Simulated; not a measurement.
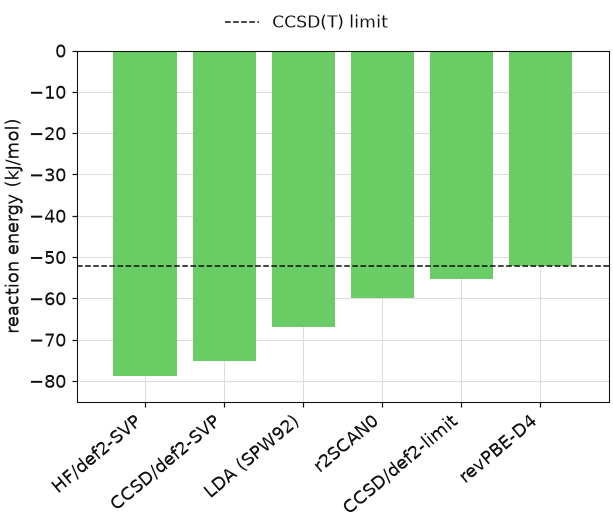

Electronic reaction energy of BSi₂H₇Se (B[Se][SiH2][SiH3]) + NH₃ (N) → BNH₄ (BN) + Si₂H₆Se ([SiH3][SiH2][SeH]) (SMILES in brackets) at several levels (functionals in def2-TZVPP unless a basis is named), isolated molecules at PBE0-D4 triple-zeta geometries, minima by their frequencies, no zero-point or thermal terms. The line is frozen-core CCSD(T) at the basis limit (MP2 extrapolated from triple and quadruple zeta, plus CCSD(T) less MP2 in a smaller set). No dispersion term is added to r2SCAN0. The distance of HF/def2-SVP and CCSD/def2-SVP to the limit includes basis error.

### What do zero-point energy and temperature add?

Zero-point change −1.3 kJ/mol; at 298.15 K and 1 bar the CCSD(T) limit plus thermal terms gives an enthalpy of reaction of −56.0 and a free energy of −57.7 kJ/mol (harmonic PBE0-D4 modes, ideal gas).

### Give the values.

```
          level  kJ/mol  less CCSD(T) limit
    HF/def2-SVP   −78.7               −26.6
  CCSD/def2-SVP   −75.2               −23.0
    LDA (SPW92)   −66.8               −14.7
        r2SCAN0   −59.9                −7.7
CCSD/def2-limit   −55.3                −3.1
      revPBE-D4   −52.3                −0.1
  CCSD(T) limit   −52.2                 0.0
```

Known limits of this run: no scalar relativity up to krypton; outer-core shells are correlated without core-valence functions, which makes the correlated values less sure; one conformer of each flexible molecule.
